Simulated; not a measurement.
# Where the states of glassy 94B₂O₃-6CaO (mol %) lie

Glassy 94B₂O₃-6CaO (mol %). The cell has 77 atoms. It was melted and quenched with a classical force field, then relaxed with the functional used here. Calculated with the PBEsol functional (a plane-wave cutoff of 420 eV and the Γ point alone). The curves show what each element contributes.

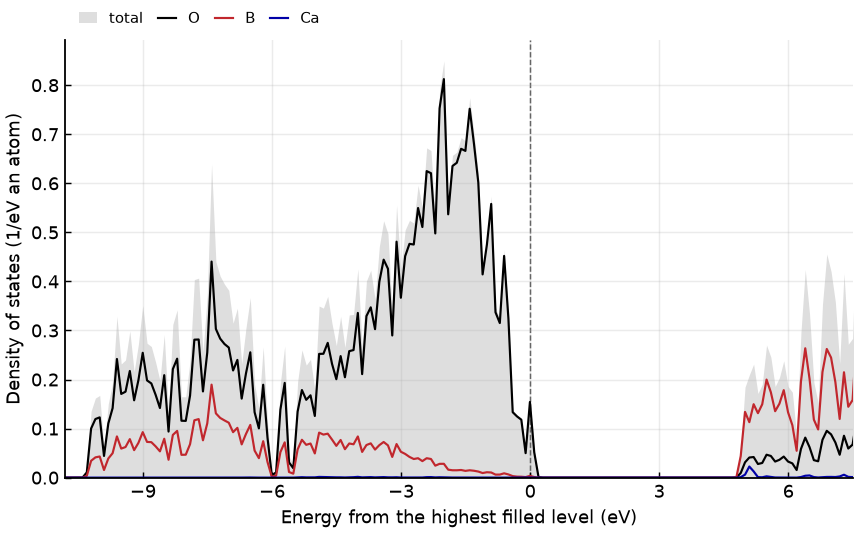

Filled and empty levels are 5.0 eV apart. Only the Γ point was run; other k-points may narrow this a little. The uppermost 1.5 eV of filled states are almost all O p. In the first eV above the gap, B p has the largest share (about 65 %). Above the gap the curves fall short of the total, since atomic orbitals describe the empty states only in part. PBEsol as a rule gives too small a gap. This cell is one sample of the disorder; single levels at the edges of the gap, and with them its width, differ from sample to sample.

Cost of the run (SCF and DOS, PBEsol, CaB30O46, 77 atoms, k-mesh 1×1×1, cutoff 420 eV): 7 s of wall time on 4 threads of AMD EPYC 7R13 (Zen 3), shared host.
